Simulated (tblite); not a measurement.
**C2HBrF2 (SMILES F/C=C(\F)Br) at GFN2-xTB**

What is the electronic atomisation energy of C2HBrF2 at GFN2-xTB? 

Program for the calculation: tblite 0.8.0.

20 further runs of the same task are left out: 20 set aside as unsound or not needed.

### Step 1. Starting point

The species is C2HBrF2 (6 atoms), meant as a singlet with charge 0. As SMILES, `F/C=C(\F)Br`. The shape was relaxed beforehand at GFN2-xTB.

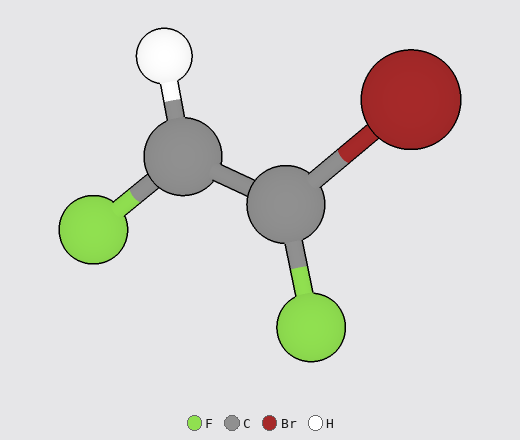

Viewed from a chosen angle; fluorine green, carbon grey, bromine red, hydrogen white.

### Step 2. Vibrational wavenumbers at GFN2-xTB

Contents of geom.xyz:

```xyz
6

F      0.303458    -1.091329     1.493796
C      0.021225    -0.022426     0.749381
C      0.014446    -0.061677    -0.576062
F      0.280666    -1.140629    -1.297657
Br    -0.386279     1.457302    -1.606580
H     -0.198715     0.867559     1.317322
```

Contents of run.py:

```python
import json
import numpy as np
from tblite.interface import Calculator
from tblite.interface import symbols_to_numbers
from ase.data import atomic_masses

symbols = list(map(str, np.loadtxt("geom.xyz", skiprows=2, usecols=0, dtype=str, ndmin=1)))
numbers = np.array(symbols_to_numbers(symbols))
positions = np.loadtxt("geom.xyz", skiprows=2, usecols=(1, 2, 3), ndmin=2) / 0.529177210903

calc = Calculator("GFN2-xTB", numbers, positions, charge=0, uhf=0)
calc.set("verbosity", 0)
calc.set("accuracy", 0.01)
wfn = calc.singlepoint()
h = 0.005  # bohr
n = positions.size
H, D = np.zeros((n, n)), np.zeros((n, 3))
for a in range(n):
    g, d = [], []
    for sign in (1, -1):
        x = positions.ravel().copy()
        x[a] += sign * h
        calc.update(x.reshape(-1, 3))
        y = calc.singlepoint()
        g.append(y.get('gradient').ravel())
        d.append(y.get('dipole'))
    H[a], D[a] = (g[0] - g[1]) / (2 * h), (d[0] - d[1]) / (2 * h)
mass = np.repeat(atomic_masses[numbers], 3)
H = (H + H.T) / 2 / np.sqrt(np.outer(mass, mass))
# project out translations and rotations
com = positions - atomic_masses[numbers] @ positions / atomic_masses[numbers].sum()
T = [np.tile(v, len(numbers)) for v in np.eye(3)] + [np.cross(com, v).ravel() for v in np.eye(3)]
U, sv, _ = np.linalg.svd((np.array(T) * np.sqrt(mass)).T)
Q = U[:, (sv > 1e-3 * sv.max()).sum():]
w, V = np.linalg.eigh(Q.T @ H @ Q)
freq = np.sign(w) * np.sqrt(np.abs(w)) * 5140.487
inten = (((Q @ V).T / np.sqrt(mass)) @ D) ** 2
inten = inten.sum(axis=1) * 974.88
print(f"E = {wfn.get('energy'):.8f} Eh, max gradient {np.abs(wfn.get('gradient')).max():.2e} Eh/bohr")
print("mode   frequency/cm^-1   IR/(km/mol)")
for i, (v, s) in enumerate(zip(freq, inten), 1):
    print(f"{i:4d} {v:14.2f} {s:14.3f}")
zpe = freq[freq > 0].sum() / 2 / 219474.63
print(f"imaginary modes: {(freq < -10).sum()}, zero-point energy {zpe:.6f} Eh = {zpe * 627.5095:.4f} kcal/mol")
out = {k: np.asarray(wfn.get(k)).tolist() for k in ("energy", "gradient", "charges", "dipole", "orbital-energies", "orbital-occupations")}
out.update(symbols=symbols, positions=(positions * 0.529177210903).tolist(), frequencies=freq.tolist(), intensities=inten.tolist(), zpe=zpe)
json.dump(out, open("results.json", "w"))
```

The run is started by

```
$ python run.py
```

What it wrote:

```text
E = -18.29101744 Eh, max gradient 1.86e-05 Eh/bohr
mode   frequency/cm^-1   IR/(km/mol)
   1         181.85          8.098
   2         234.91         17.836
   3         290.37          3.824
   4         346.47         14.328
   5         448.32          3.103
   6         759.76         39.296
   7         763.28          5.003
   8        1028.56        141.470
   9        1120.85        121.903
  10        1237.57         41.755
  11        1709.33         58.584
  12        3105.44         32.085
imaginary modes: 0, zero-point energy 0.025576 Eh = 16.0494 kcal/mol
```

It took 0.58 s on 1 thread of Intel Xeon at 2.50GHz (Skylake/Cascade Lake), shared host.

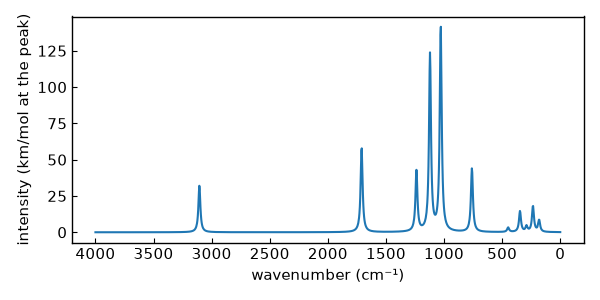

Harmonic infrared spectrum, unscaled, lines broadened by 10 cm⁻¹.

### Step 3. The Br atom: a single-point energy at GFN2-xTB

Contents of xtb_job.py:

```python
import json
import numpy as np
from tblite.interface import Calculator
from tblite.interface import symbols_to_numbers

geometry = """
Br     0.000000     0.000000     0.000000
"""
lines = [l.split() for l in geometry.strip().splitlines()]
symbols = [l[0] for l in lines]
numbers = np.array(symbols_to_numbers(symbols))
positions = np.array([l[1:4] for l in lines], float) / 0.52917721

tb = Calculator("GFN2-xTB", numbers, positions, charge=0, uhf=1)
tb.set("verbosity", 0)
tb.set("accuracy", 0.1)
tb.add("spin-polarization", 1.0)
wfn = tb.singlepoint()

print(f"Energy: {wfn.get('energy') * 27.211386:.8f} eV")
eps = np.atleast_2d(wfn.get("orbital-energies")) * 27.211386
occ = np.atleast_2d(wfn.get("orbital-occupations"))
filled = occ.sum(axis=0) if eps.shape[0] == 1 else occ[0]
homo = np.nonzero(filled > 0.5)[0].max()
print(f"HOMO {eps[0, homo]:.4f} eV")
if homo + 1 < eps.shape[1]:
    print(f"LUMO {eps[0, homo + 1]:.4f} eV, gap {eps[0, homo + 1] - eps[0, homo]:.4f} eV")
mu = wfn.get("dipole") * 2.541746
print(f"|mu|: {np.linalg.norm(mu):.4f} D, components " + " ".join(f"{c:.4f}" for c in mu))
q = wfn.get("charges")
print("Charges:", " ".join(f"{s}{i + 1}={c:+.4f}" for i, (s, c) in enumerate(zip(symbols, q))))
out = {k: np.asarray(wfn.get(k)).tolist() for k in ("energy", "gradient", "charges", "dipole", "orbital-energies", "orbital-occupations")}
out.update(symbols=symbols, positions=(positions * 0.529177210903).tolist())
json.dump(out, open("results.json", "w"))
```

Run the same way, it converges to -4.05518 Eh (log not shown).

### Step 4. The C atom: a single-point energy at GFN2-xTB

Contents of geom.xyz:

```xyz
1

C      0.000000     0.000000     0.000000
```

Contents of calc.py:

```python
import json
import numpy as np
from tblite.interface import Calculator
from tblite.interface import symbols_to_numbers

symbols = list(map(str, np.loadtxt("geom.xyz", skiprows=2, usecols=0, dtype=str, ndmin=1)))
numbers = np.array(symbols_to_numbers(symbols))
positions = np.loadtxt("geom.xyz", skiprows=2, usecols=(1, 2, 3), ndmin=2) / 0.529177210903

calc = Calculator("GFN2-xTB", numbers, positions, charge=0, uhf=2)
calc.set("accuracy", 0.1)
calc.add("spin-polarization", 1.0)
sp = calc.singlepoint()

print(f"Energy: {sp.get('energy') * 2625.4996:.8f} kJ/mol")
eps = np.atleast_2d(sp.get("orbital-energies")) * 27.211386
occ = np.atleast_2d(sp.get("orbital-occupations"))
filled = occ.sum(axis=0) if eps.shape[0] == 1 else occ[0]
homo = np.nonzero(filled > 0.5)[0].max()
print(f"HOMO {eps[0, homo]:.4f} eV")
if homo + 1 < eps.shape[1]:
    print(f"LUMO {eps[0, homo + 1]:.4f} eV, gap {eps[0, homo + 1] - eps[0, homo]:.4f} eV")
mu = sp.get("dipole") * 2.541746
print(f"dipole: {np.linalg.norm(mu):.4f} D, components " + " ".join(f"{c:.4f}" for c in mu))
q = sp.get("charges")
print("Charges:", " ".join(f"{s}{i + 1}={c:+.4f}" for i, (s, c) in enumerate(zip(symbols, q))))
out = {k: np.asarray(sp.get(k)).tolist() for k in ("energy", "gradient", "charges", "dipole", "orbital-energies", "orbital-occupations")}
out.update(symbols=symbols, positions=(positions * 0.529177210903).tolist())
json.dump(out, open("results.json", "w"))
```

The run is started by

```
$ python calc.py
```

What it wrote:

```text
------------------------------------------------------------
  cycle        total energy    energy error   density error
------------------------------------------------------------
      1     -1.838646371365  -1.8386464E+00   5.2223297E-01
      2     -1.838646371365   0.0000000E+00   3.1333978E-01
      3     -1.838646371365   0.0000000E+00   1.8798507E-05
      4     -1.838646371365   0.0000000E+00   8.7722993E-14
------------------------------------------------------------

 total:                                   0.001 sec
Energy: -4827.36531256 kJ/mol
HOMO -14.1114 eV
dipole: 0.0000 D, components 0.0000 0.0000 0.0000
Charges: C1=+0.0000
```

It took 0.35 s on 1 thread of Intel Xeon at 2.50GHz (Skylake/Cascade Lake), shared host.

### Step 5. The F atom: the energy at GFN2-xTB

Contents of calc.py:

```python
import json
import numpy as np
from tblite.interface import Calculator

symbols = ["F"]
numbers = np.array([9])
positions = np.array([  # bohr
    [0.000000, 0.000000, 0.000000],
])

calculator = Calculator("GFN2-xTB", numbers, positions, charge=0, uhf=1)
calculator.set("verbosity", 0)
calculator.set("accuracy", 0.1)
calculator.add("spin-polarization", 1.0)
result = calculator.singlepoint()

print(f"total energy: {result.get('energy') * 627.5095:.8f} kcal/mol")
eps = np.atleast_2d(result.get("orbital-energies")) * 27.211386
occ = np.atleast_2d(result.get("orbital-occupations"))
filled = occ.sum(axis=0) if eps.shape[0] == 1 else occ[0]
homo = np.nonzero(filled > 0.5)[0].max()
print(f"HOMO {eps[0, homo]:.4f} eV")
if homo + 1 < eps.shape[1]:
    print(f"LUMO {eps[0, homo + 1]:.4f} eV, gap {eps[0, homo + 1] - eps[0, homo]:.4f} eV")
mu = result.get("dipole") * 2.541746
print(f"Dipole moment: {np.linalg.norm(mu):.4f} D, components " + " ".join(f"{c:.4f}" for c in mu))
q = result.get("charges")
print("Charges:", " ".join(f"{s}{i + 1}={c:+.4f}" for i, (s, c) in enumerate(zip(symbols, q))))
out = {k: np.asarray(result.get(k)).tolist() for k in ("energy", "gradient", "charges", "dipole", "orbital-energies", "orbital-occupations")}
out.update(symbols=symbols, positions=(positions * 0.529177210903).tolist())
json.dump(out, open("results.json", "w"))
```

Run the same way, it converges to -4.63430 Eh (log not shown).

### Step 6. The H atom: the energy at GFN2-xTB

Contents of start.xyz:

```xyz
1
start geometry
H      0.000000     0.000000     0.000000
```

Contents of xtb_job.py:

```python
"""GFN2-xTB single point"""
import json
import numpy as np
from tblite.interface import Calculator
from tblite.interface import symbols_to_numbers

symbols = list(map(str, np.loadtxt("start.xyz", skiprows=2, usecols=0, dtype=str, ndmin=1)))
numbers = np.array(symbols_to_numbers(symbols))
positions = np.loadtxt("start.xyz", skiprows=2, usecols=(1, 2, 3), ndmin=2) / 0.529177210903

xtb = Calculator("GFN2-xTB", numbers, positions, charge=0, uhf=1)
xtb.set("accuracy", 0.1)
xtb.add("spin-polarization", 1.0)
sp = xtb.singlepoint()

print(f"E(total): {sp.get('energy') * 2625.4996:.8f} kJ/mol")
eps = np.atleast_2d(sp.get("orbital-energies")) * 27.211386
occ = np.atleast_2d(sp.get("orbital-occupations"))
filled = occ.sum(axis=0) if eps.shape[0] == 1 else occ[0]
homo = np.nonzero(filled > 0.5)[0].max()
print("  MO   occupation   energy/eV")
for i in range(max(0, homo - 4), min(eps.shape[1], homo + 5)):
    print(f"{i + 1:4d} {filled[i]:10.4f} {eps[0, i]:12.4f}")
mu = sp.get("dipole") * 2.541746
print(f"dipole: {np.linalg.norm(mu):.4f} D, components " + " ".join(f"{c:.4f}" for c in mu))
q = sp.get("charges")
print("Charges:", " ".join(f"{s}{i + 1}={c:+.4f}" for i, (s, c) in enumerate(zip(symbols, q))))
out = {k: np.asarray(sp.get(k)).tolist() for k in ("energy", "gradient", "charges", "dipole", "orbital-energies", "orbital-occupations")}
out.update(symbols=symbols, positions=(positions * 0.529177210903).tolist())
json.dump(out, open("results.json", "w"))
```

Run the same way, it converges to -0.42930 Eh (log not shown).

### Step 7. Results

Level: GFN2-xTB.

| quantity | value |
| --- | --- |
| molecule: total energy | -18.29102 Eh |
| molecule: dipole moment | 1.54 D |
| molecule: HOMO energy | -11.96 eV |
| molecule: LUMO energy | -7.58 eV |
| molecule: HOMO–LUMO gap | 4.38 eV |
| molecule: largest force on an atom | 0.001 eV/Å |
| molecule: lowest harmonic wavenumber | 182 cm⁻¹ |
| molecule: highest harmonic wavenumber | 3105 cm⁻¹ |
| molecule: zero-point energy | 67.2 kJ/mol |
| Br atom: total energy | -4.05518 Eh |
| Br atom: dipole moment | 0.00 D |
| Br atom: HOMO energy (as the program lists it) | -12.96 eV |
| Br atom: LUMO energy (as the program lists it) | -0.27 eV |
| Br atom: largest force on an atom | 0.000 eV/Å |
| C atom: total energy | -1.83865 Eh |
| C atom: dipole moment | 0.00 D |
| C atom: HOMO energy (as the program lists it) | -14.11 eV |
| C atom: largest force on an atom | 0.000 eV/Å |
| F atom: total energy | -4.63430 Eh |
| F atom: dipole moment | 0.00 D |
| F atom: HOMO energy (as the program lists it) | -16.56 eV |
| F atom: largest force on an atom | 0.000 eV/Å |
| H atom: total energy | -0.42930 Eh |
| H atom: dipole moment | 0.00 D |
| H atom: HOMO energy (as the program lists it) | -12.66 eV |
| H atom: largest force on an atom | 0.000 eV/Å |
| electronic atomisation energy | 23.419 eV |

**Reading.** Taking the molecule apart into free atoms costs 23.42 eV (2260 kJ/mol), before zero-point energy and without spin-orbit coupling. Tight-binding and semi-empirical models aren't fitted to free atoms, so this value can be far from the true one. All 12 modes (molecule) are real, so the shape is a minimum at this level. Mulliken charges (molecule) run from -0.17 on F1 to +0.21 on C3.
